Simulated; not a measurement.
# States layer by layer in Ta₂CS₂ MXene under 2H-WSSe

The density of states of Ta₂CS₂ MXene under 2H-WSSe, projected onto the atoms of each layer (LDA, 36 × 36 k-points in the plane). Symbols along the top name the layers, the dashed line is the Fermi level. The brightest or darkest 1 % of values share one colour.

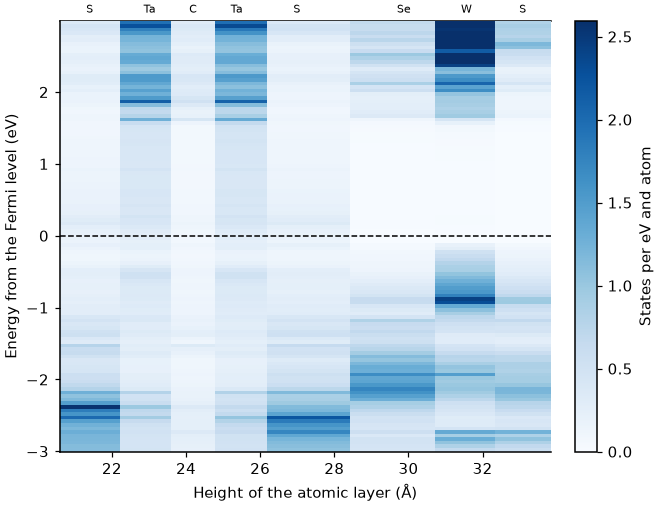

Within 1 eV of the Fermi level the W layer at 31.6 Å has the most states, 0.53 per eV and atom, and the C layer at 24.2 Å the fewest, 0.10. Spin–orbit coupling is left out. Both sheets share one cell in the plane, so at least one of them is strained.

Unless a measurement is named, the values are calculated.

Measured cost: 3.1 min on 4 threads of Arm Neoverse V1, shared host (SCF, bands and DOS, LDA, Ta2WCSeS3, 8 atoms, k-mesh 36×36×1, cutoff 420 eV).
